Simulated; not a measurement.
**PbS (CsCl type): testing the settings of optics runs**

Which of these optics inputs for PbS (CsCl type) end well? Each is run as it stands.

Program: an electronic-structure code. Level of theory: plane waves, PAW; the settings change from run to run, as each input shows. These are calculated values, not measurements.

### 1 The system as given

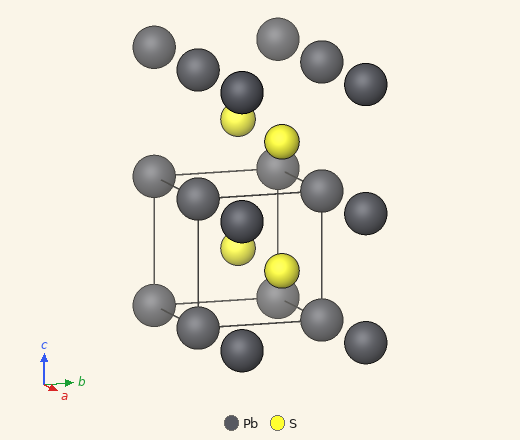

Start, viewed slightly off an axis; lead dark grey, sulfur yellow. 2×1×2 cells are drawn. Atoms on the faces are drawn again on the opposite ones.

Coordinates:

```xyz
2
Lattice="3.6351 0.0000 0.0000 0.0000 3.6351 0.0000 0.0000 0.0000 3.6351" Properties=species:S:1:pos:R:3 pbc="T T T"
Pb    0.0000    0.0000    0.0000
S     1.8176    1.8176    1.8176
```

The cell was relaxed beforehand with r2SCAN; those runs aren't shown. No run includes spin-orbit coupling, which matters for Pb.

For scale, an earlier run with the standard settings (PBE, 6×6×6, gaussian width 0.1 eV, scissors 0 eV) gave tallest peak of ε₂: 27.9 at 3.60 eV.

### 2 Run 1

Contents of input.yaml:

```yaml
crystal:
  lattice:
    - [3.6351320232, 0.0, 0.0]
    - [0.0, 3.6351320232, 0.0]
    - [0.0, 0.0, 3.6351320232]
  atoms:
    - { symbol: Pb, position: [0.0, 0.0, 0.0] }
    - { symbol: S, position: [0.5, 0.5, 0.5] }
kpoints:
  mp_grid: { grid: [4, 4, 4] }
hamiltonian:
  xc: pbesol
scf:
  occupations: { method: fermi_dirac, width: 0.02 }
output:
  optics:
    e_range: [2, 15]
    de: 40
    sigma: 0.4
    scissors: 0
    scheme: fermi_dirac
    drude_damping: 0.05
    bands: scf
```

Command:

```sh
> dft run input.yaml --threads 4 --pin off --max-ram 3686MiB --backend cpu --events-out ev --progress --plain --runs-dir out
```

Output:

```text
Warning: RAYON_NUM_THREADS=4 ignored (pool sized by the plan → 4); use --threads N
Engine: dft, aarch64-unknown-linux-gnu
Pseudopotentials: kind: paw
Pseudopotential: Pb, paw, valence charge 14, recommended cutoff 420 eV (normal), Pb.paw
Pseudopotential: S, paw, valence charge 6, recommended cutoff 420 eV (normal), S.paw
Functional definition: PBEsol
  exchange = pbesol_x
  correlation = pbesol_c
Crystal: 2 atoms, lattice volume = 48.035 Å³
Basis set: ecut = 420 eV, 925 PW (Γ)
Bands: 14, of which v1, the nominal top of the filled ones, is band 10 counted from 1 (9 counted from 0)
Symmetry: 48 space group operations
Space group: Pm-3m (ITA 221), of the structure as read, at distance tolerance 3.6e-5 Å
k-points: 10 of 64
Non-local potential: Pb, projectors of the file, l = 0: 2, l = 1: 2, l = 2: 2, l = 3: 2
Non-local potential: S, projectors of the file, l = 0: 2, l = 1: 2, l = 2: 2
PAW form: soft (Blöchl's): semilocal exchange-correlation on the pseudo side does not see the compensation charge
PAW frozen core: Pb, regenerated for the run's functional, and the local potential with it (the file was generated under x = pbe(κ = 0.804, μ = 0.2195149727645171), c = pbe(β = 0.06672455060314922))
PAW frozen core: S, regenerated for the run's functional, and the local potential with it (the file was generated under x = pbe(κ = 0.804, μ = 0.2195149727645171), c = pbe(β = 0.06672455060314922))
PAW one-centre angular grid: Pb, 590 points (default); XC on 64 Gauss nodes
PAW one-centre angular grid: S, 110 points (default); XC on 64 Gauss nodes
Initial density: superposition of atomic densities (neutral atoms: chi_scale 0, normalization atom), corrected by the library's trained network
Initial wavefunctions: pseudopotential atomic-orbital guess
Functional: x = pbesol(κ = 0.804, μ = 0.12345679012345678), c = pbesol(β = 0.046)
SCF iter   1: F=—  HF=-12640.399295 eV  |F-HF|=—  |Δ(HF+E_count)|=         —  Δρ=3.09e-3  dr2=6.85e-3  ethr=1.77e-3  ⟨swp⟩=7.1  Hψ=879  notcnv=0
preconditioner: auto → none  [insulator: Δε(μ)=0.178 eV  Ē_g=15.523 eV  σ=0.020 eV  W_gap=0.98  n_scr=6 (ndim 8)  ℏωp=24.0 eV  f_vac=0.000  D(μ)=0.11/eV (n_scr^D=0)  ε∞_Penn≈3.4]
SCF iter   2: F=—  HF=-12640.396279 eV  |F-HF|=—  |Δ(HF+E_count)|=   3.02e-3  Δρ=1.33e-3  dr2=1.22e-3  ethr=3.42e-5  ⟨swp⟩=2.1  Hψ=295  notcnv=0
SCF iter   3: F=—  HF=-12640.396023 eV  |F-HF|=—  |Δ(HF+E_count)|=   2.56e-4  Δρ=2.12e-4  dr2=1.63e-5  ethr=6.12e-6  ⟨swp⟩=2.4  Hψ=180  notcnv=0
SCF iter   4: F=—  HF=-12640.396024 eV  |F-HF|=—  |Δ(HF+E_count)|=   9.53e-7  Δρ=2.78e-5  dr2=3.33e-7  ethr=8.15e-8  ⟨swp⟩=2.7  Hψ=240  notcnv=0
SCF iter   5: F=—  HF=-12640.396019 eV  |F-HF|=—  |Δ(HF+E_count)|=   5.05e-6  Δρ=7.61e-6  dr2=2.54e-8  ethr=1.67e-9  ⟨swp⟩=2.0  Hψ=242  notcnv=0
SCF iter   6: F=—  HF=-12640.396019 eV  |F-HF|=—  |Δ(HF+E_count)|=   5.89e-9  Δρ=1.50e-6  dr2=8.87e-10  ethr=1.27e-10  ⟨swp⟩=2.1  Hψ=226  notcnv=0
SCF iter   7: F=-12640.396019 eV  HF=-12640.396019 eV  |F-HF|=0.00e0  |Δ(HF+E_count)|=  2.16e-10  Δρ=1.84e-7  dr2=9.27e-12  ethr=1.00e-12  ⟨swp⟩=2.2  Hψ=495  notcnv=0
SCF 1 converged in 7 iterations: F = -12640.396019 eV  dr2 = 9.27e-12
Optics k sum: 0 of 10 k-points
[...]
SCF converged after 7 iterations
Free energy (F): -12640.396019 eV
Harris-Foulkes:  -12640.396019 eV  (|F-HF|=0.00e0)
Internal energy: -12640.395833 eV  (E = F + TS)
E sigma→0 (E₀):  -12640.395926 eV
Entropy (-TS):   -0.000186 eV (-0.093 meV/atom)
Fermi energy:    8.853622 eV
--- Per-component energies (eV) ---
  E_band       = -38.095195
  E_kinetic    = 392.353161
  E_local      = -1125.945799  (includes V_loc(G=0)·N_el)
  E_nonlocal   = 380.782805
  E_hartree    = 435.616145
  E_xc         = -314.974275
  E_vxc        = -219.742575  (∫ρ·V_xc dr)
  E_paw        = -10837.761741  (= ΣΔE_a)
  E_vpaw       = -336.775200  (= ΣTr[D̂ρ^β])
  E_aug_tail   = 0.000050  (compensation charges beyond the density's cutoff)
  E_ewald      = -1570.590245
  E_core_change = 0.124066  (= ΣΔE_core)
  E_smearing   = -0.000186  (= −TS)
  E_closure    = 0.000000  (closes the sum)
  Σ components = -12640.396019   (vs F -12640.396019, Δ=0.00e0)
--- Band table (eV; the first three rows and the last of 10) ---
  k-point 0: bands = ["-7.8654", "-7.8654", "-7.6430", "-7.6430", "-7.6430", "-4.2224", "2.3161", "7.3883", "7.3883", "7.3883", "14.3583", "14.3583", "15.6058", "15.6058"]
  k-point 1: bands = ["-7.8600", "-7.7823", "-7.6743", "-7.6743", "-7.6400", "-3.6962", "1.2563", "7.5143", "7.8825", "7.8825", "12.2450", "14.2643", "14.2643", "14.8049"]
  k-point 2: bands = ["-7.8545", "-7.7052", "-7.7052", "-7.7003", "-7.6370", "-2.8541", "-0.1064", "8.5562", "8.5562", "8.9489", "9.2639", "12.9006", "12.9006", "15.5613"]
  k-point 9: bands = ["-7.7786", "-7.7786", "-7.7786", "-7.5847", "-7.5847", "-1.8036", "3.0536", "6.5829", "6.5829", "6.5829", "8.4075", "8.4075", "8.4075", "22.7727"]
```

Wall time 1.7 s (4 threads of Arm Neoverse V2, shared host); peak memory 0.38 GiB.

Diagnosis: The run ended without an error, but left no usable result. The energy step is wider than the whole range. To mend it, take a step of about 0.05 eV.

### 3 Run 2

Changes to input.yaml since step 2:

```diff
@@ -9,3 +9,3 @@
 kpoints:
-  mp_grid: { grid: [4, 4, 4] }
+  mp_grid: { grid: [6, 6, 6] }
 hamiltonian:
@@ -16,8 +16,12 @@
   optics:
-    e_range: [2, 15]
-    de: 40
-    sigma: 0.4
+    e_range: [0, 6]
+    de: 0.05
+    sigma: 0.25
     scissors: 0
-    scheme: fermi_dirac
+    scheme: gaussian
     drude_damping: 0.05
-    bands: scf
+    bands: { spectra_wanted_up_to: 6 }
+  write_density: true
+  write_potential: true
+  elf: true
+  volumetric_format: npy
```

Command:

```sh
> dft run input.yaml --threads 4 --pin off --max-ram 3686MiB --backend cpu --events-out ev --progress --plain --runs-dir out
```

Output:

```text
Warning: RAYON_NUM_THREADS=4 ignored (pool sized by the plan → 4); use --threads N
[... 7 set-up lines as earlier in the session ...]
Crystal: 2 atoms, lattice volume = 48.035 Å³
Basis set: ecut = 420 eV, 925 PW (Γ)
Bands: 14, of which v1, the nominal top of the filled ones, is band 10 counted from 1 (9 counted from 0)
[... 2 set-up lines as earlier in the session ...]
k-points: 20 of 216
[... 10 set-up lines as earlier in the session ...]
SCF iter   1: F=—  HF=-12640.469582 eV  |F-HF|=—  |Δ(HF+E_count)|=         —  Δρ=3.99e-3  dr2=1.42e-2  ethr=1.77e-3  ⟨swp⟩=6.9  Hψ=1729  notcnv=0
preconditioner: auto → none  [insulator: Δε(μ)=0.136 eV  Ē_g=15.498 eV  σ=0.020 eV  W_gap=0.58  n_scr=6 (ndim 8)  ℏωp=24.0 eV  f_vac=0.000  D(μ)=1.56/eV (n_scr^D=6)  ε∞_Penn≈3.4]
SCF iter   2: F=—  HF=-12640.466191 eV  |F-HF|=—  |Δ(HF+E_count)|=   3.39e-3  Δρ=2.01e-3  dr2=4.10e-3  ethr=7.08e-5  ⟨swp⟩=2.2  Hψ=521  notcnv=0
SCF iter   3: F=—  HF=-12640.465286 eV  |F-HF|=—  |Δ(HF+E_count)|=   9.05e-4  Δρ=4.39e-4  dr2=1.61e-4  ethr=2.05e-5  ⟨swp⟩=2.0  Hψ=356  notcnv=0
SCF iter   4: F=—  HF=-12640.465264 eV  |F-HF|=—  |Δ(HF+E_count)|=   2.19e-5  Δρ=7.43e-5  dr2=1.67e-6  ethr=8.03e-7  ⟨swp⟩=1.9  Hψ=326  notcnv=0
SCF iter   5: F=—  HF=-12640.465264 eV  |F-HF|=—  |Δ(HF+E_count)|=   4.15e-7  Δρ=1.00e-5  dr2=6.68e-8  ethr=8.33e-9  ⟨swp⟩=2.7  Hψ=456  notcnv=0
SCF iter   6: F=—  HF=-12640.465264 eV  |F-HF|=—  |Δ(HF+E_count)|=   3.54e-9  Δρ=1.26e-6  dr2=1.23e-9  ethr=3.34e-10  ⟨swp⟩=2.3  Hψ=382  notcnv=0
SCF iter   7: F=-12640.465264 eV  HF=-12640.465264 eV  |F-HF|=3.64e-12  |Δ(HF+E_count)|=  2.35e-10  Δρ=1.10e-7  dr2=4.73e-12  ethr=1.00e-12  ⟨swp⟩=2.4  Hψ=975  notcnv=0
SCF 1 converged in 7 iterations: F = -12640.465264 eV  dr2 = 4.73e-12
NSCF: frozen V_eff on 20 k-points
Optics k sum: 0 of 20 k-points
[...]
output.optics: what the bands over the 21 summed would add to eps1, eps2 and the energy-loss function is held between a lower and an upper bound (6 Lanczos steps). eps1, eps2 and their loss function (loss_summed_bands) are given on every row as the summed bands alone make them. Along an axis, on a row where the two bounds hold the loss function to about 1 % of the greater of itself and 0.5 % of |1/eps|, its cell (loss_completed) is given, with the completed eps1 and eps2 that it is formed of (a cell that is left empty reads nan in the table and null in the record). The two bounds hold it so along every axis on all 120 rows up to 6.000 eV. The run works to bound the rows up to 6.000 eV and no higher ones: a peak of the loss function over that energy may be left empty with no warning. To have the run work for it, set output.optics.bands.spectra_wanted_up_to to a higher energy. perfect_screening_sum, loss_f_sum_n_eff and, beside carriers, perfect_screening_limit are those of loss_summed_bands: over the bounded function the two sums would run over rows that are not all bounded, and lack what the bands left out lay past the top of the energy grid. Bounded is said of the bands left out alone, which are those that the basis at basis.ecutwfc holds: it says nothing of that cutoff, of the k-point mesh, of what the sum inside its cells errs by (eps2_relative_error), of the factors of all_electron_strengths, nor of how far the SCF is converged. The bands left out are taken at the k-points, and what their mean over the points' cells stands off that by is in neither bound: the run's estimate of it, which the test of a row counts in, is 0.02 % of |eps| at the most among the values given; where the mean stood off by over 0.5 % the points' spread read 0.1 to 3 times that
SCF converged after 7 iterations
Free energy (F): -12640.465264 eV
Harris-Foulkes:  -12640.465264 eV  (|F-HF|=3.64e-12)
Internal energy: -12640.464176 eV  (E = F + TS)
E sigma→0 (E₀):  -12640.464720 eV
Entropy (-TS):   -0.001087 eV (-0.544 meV/atom)
Fermi energy:    9.075153 eV
--- Per-component energies (eV) ---
  E_band       = -37.871785
  E_kinetic    = 392.279448
  E_local      = -1126.201056  (includes V_loc(G=0)·N_el)
  E_nonlocal   = 380.791501
  E_hartree    = 435.677645
  E_xc         = -315.200770
  E_vxc        = -219.998855  (∫ρ·V_xc dr)
  E_paw        = -10837.344814  (= ΣΔE_a)
  E_vpaw       = -336.098238  (= ΣTr[D̂ρ^β])
  E_aug_tail   = 0.000050  (compensation charges beyond the density's cutoff)
  E_ewald      = -1570.590245
  E_core_change = 0.124066  (= ΣΔE_core)
  E_smearing   = -0.001087  (= −TS)
  E_closure    = 0.000000  (closes the sum)
  Σ components = -12640.465264   (vs F -12640.465264, Δ=0.00e0)
--- Band table (eV; the first three rows and the last of 20) ---
  k-point 0: bands = ["-7.8324", "-7.8324", "-7.6100", "-7.6100", "-7.6100", "-4.2281", "2.3222", "7.3811", "7.3811", "7.3811", "14.3557", "14.3557", "15.6119", "15.6119"]
  k-point 1: bands = ["-7.8296", "-7.7906", "-7.6258", "-7.6258", "-7.6085", "-3.9872", "1.8151", "7.3695", "7.6129", "7.6129", "13.3984", "14.5585", "14.9334", "14.9334"]
  k-point 2: bands = ["-7.8242", "-7.7079", "-7.6570", "-7.6570", "-7.6055", "-3.3521", "0.6466", "7.8397", "8.1766", "8.1766", "11.0824", "13.6061", "13.6061", "15.1087"]
  k-point 19: bands = ["-7.7462", "-7.7462", "-7.7462", "-7.5509", "-7.5509", "-1.8180", "3.0716", "6.5731", "6.5731", "6.5731", "8.4157", "8.4157", "8.4157", "22.7666"]
```

It took 3.9 s on 4 threads of Arm Neoverse V2, shared host; peak memory 0.48 GiB.

optics.tsv begins:

```
# eps2_relative_error = 0.0021
# drude_weight_relative_error = 0.0123
# drude_damping_ev = 5e-2
# drude_plasma_energy_squared_ev2(xx yy zz xy xz yz) = 8.034096 8.034096 8.034096 -0.000000 0.000000 0.000000
# drude_plasma_energy_ev(xx yy zz) = 2.834448 2.834448 2.834448
# f_sum_n_eff(xx yy zz) = 11.827248 11.827248 11.827248 of n_electrons = 20.000000
# n_bands = 21
# n_bands_set_by = photon_energy
# valid_up_to_ev = 14.076208
```

The dielectric function from optics.tsv (isotropic), one row in 8:

```csv
E (eV),ε₂ xx,ε₁ xx
0.05,1610.50,-1571.80
0.45,13.65,-21.96
0.85,4.92,7.93
1.25,6.49,15.24
1.65,8.70,18.51
2.05,14.14,21.79
2.45,22.99,15.96
2.85,22.41,9.31
3.25,23.56,6.83
3.65,25.43,-2.26
4.05,18.52,-8.60
4.45,11.31,-9.44
4.85,7.35,-6.85
5.25,6.50,-5.15
5.65,5.18,-5.09
```

### 4 Run 3

Contents of input.yaml:

```yaml
crystal:
  lattice:
    - [3.6351320232, 0.0, 0.0]
    - [0.0, 3.6351320232, 0.0]
    - [0.0, 0.0, 3.6351320232]
  atoms:
    - { symbol: Pb, position: [0.0, 0.0, 0.0] }
    - { symbol: S, position: [0.5, 0.5, 0.5] }
kpoints:
  mp_grid: { grid: [1, 1, 1] }
hamiltonian:
  xc: lda
scf:
  occupations: { method: fermi_dirac, width: 0.02 }
output:
  optics:
    e_range: [0, 6]
    de: 0.2
    sigma: 0.4
    scissors: 0
    scheme: fermi_dirac
    drude_damping: 0.1
    bands: { spectra_wanted_up_to: 6 }
```

Command:

```sh
> dft run input.yaml --threads 4 --pin off --max-ram 3686MiB --backend cpu --events-out ev --progress --plain --runs-dir out
```

Output:

```text
Warning: RAYON_NUM_THREADS=4 ignored (pool sized by the plan → 4); use --threads N
[... 4 set-up lines as earlier in the session ...]
Functional definition: SPW92
  exchange = slater_x
  correlation = pw_c
Crystal: 2 atoms, lattice volume = 48.035 Å³
Basis set: ecut = 420 eV, 925 PW (Γ)
Bands: 14, of which v1, the nominal top of the filled ones, is band 10 counted from 1 (9 counted from 0)
[... 2 set-up lines as earlier in the session ...]
k-points: 1
[... 9 set-up lines as earlier in the session ...]
Functional: x = slater, c = lda
SCF iter   1: F=—  HF=-12471.114594 eV  |F-HF|=—  |Δ(HF+E_count)|=         —  Δρ=2.68e-2  dr2=4.57e-1  ethr=1.77e-3  ⟨swp⟩=5.0  Hψ=71  notcnv=0
preconditioner: auto → none  [insulator: Δε(μ)=6.979 eV  Ē_g=16.754 eV  σ=0.020 eV  W_gap=1.00  n_scr=6 (ndim 8)  ℏωp=24.0 eV  f_vac=0.000  D(μ)=0.00/eV (n_scr^D=0)  ε∞_Penn≈3.0]
SCF iter   2: F=—  HF=-12471.027567 eV  |F-HF|=—  |Δ(HF+E_count)|=   8.70e-2  Δρ=1.04e-2  dr2=4.35e-2  ethr=1.77e-3  ⟨swp⟩=3.0  Hψ=28  notcnv=0
SCF iter   3: F=—  HF=-12471.035480 eV  |F-HF|=—  |Δ(HF+E_count)|=   7.91e-3  Δρ=2.68e-3  dr2=2.50e-3  ethr=2.17e-4  ⟨swp⟩=2.0  Hψ=19  notcnv=0
SCF iter   4: F=—  HF=-12471.036732 eV  |F-HF|=—  |Δ(HF+E_count)|=   1.25e-3  Δρ=1.10e-4  dr2=3.79e-6  ethr=1.25e-5  ⟨swp⟩=2.0  Hψ=18  notcnv=0
SCF iter   5: F=—  HF=-12471.036736 eV  |F-HF|=—  |Δ(HF+E_count)|=   4.90e-6  Δρ=2.45e-5  dr2=1.03e-7  ethr=1.89e-8  ⟨swp⟩=3.0  Hψ=24  notcnv=0
SCF iter   6: F=—  HF=-12471.036731 eV  |F-HF|=—  |Δ(HF+E_count)|=   5.28e-6  Δρ=4.01e-6  dr2=7.04e-9  ethr=5.17e-10  ⟨swp⟩=2.0  Hψ=19  notcnv=0
SCF iter   7: F=—  HF=-12471.036731 eV  |F-HF|=—  |Δ(HF+E_count)|=   1.91e-9  Δρ=5.37e-7  dr2=1.00e-10  ethr=3.52e-11  ⟨swp⟩=2.0  Hψ=17  notcnv=0
SCF iter   8: F=-12471.036731 eV  HF=-12471.036731 eV  |F-HF|=5.46e-12  |Δ(HF+E_count)|=  1.82e-12  Δρ=4.53e-8  dr2=7.39e-13  ethr=1.00e-12  ⟨swp⟩=3.0  Hψ=35  notcnv=0
SCF 1 converged in 8 iterations: F = -12471.036731 eV  dr2 = 7.39e-13
NSCF: frozen V_eff on 1 k-points
Optics k sum: 0 of 1 k-points
[...]
SCF converged after 8 iterations
Free energy (F): -12471.036731 eV
Harris-Foulkes:  -12471.036731 eV  (|F-HF|=5.46e-12)
Internal energy: -12471.036731 eV  (E = F + TS)
E sigma→0 (E₀):  -12471.036731 eV
Fermi energy:    10.957838 eV
--- Per-component energies (eV) ---
  E_band       = -40.472149
  E_kinetic    = 397.557934
  E_local      = -1131.875432  (includes V_loc(G=0)·N_el)
  E_nonlocal   = 383.555526
  E_hartree    = 436.837976
  E_xc         = -315.384913
  E_vxc        = -221.330390  (∫ρ·V_xc dr)
  E_paw        = -10671.213110  (= ΣΔE_a)
  E_vpaw       = -342.055758  (= ΣTr[D̂ρ^β])
  E_aug_tail   = 0.000049  (compensation charges beyond the density's cutoff)
  E_ewald      = -1570.590245
  E_core_change = 0.075484  (= ΣΔE_core)
  E_smearing   = -0.000000  (= −TS)
  E_closure    = 0.000000  (closes the sum)
  Σ components = -12471.036731   (vs F -12471.036731, Δ=0.00e0)
--- Band table (eV) ---
  k-point 0: bands = ["-8.3512", "-8.3512", "-8.0996", "-8.0996", "-8.0996", "-4.0855", "2.2235", "7.5424", "7.5424", "7.5424", "14.3651", "14.3651", "15.4199", "15.4199"]
```

It took 1.6 s on 4 threads of Arm Neoverse V2, shared host; peak memory 0.33 GiB.

**Diagnosis.** The run ended without an error, but left no usable result. The mesh is a single k point. Cure: use a mesh like that of the sound run.

(Continued in part 2 of 2.)
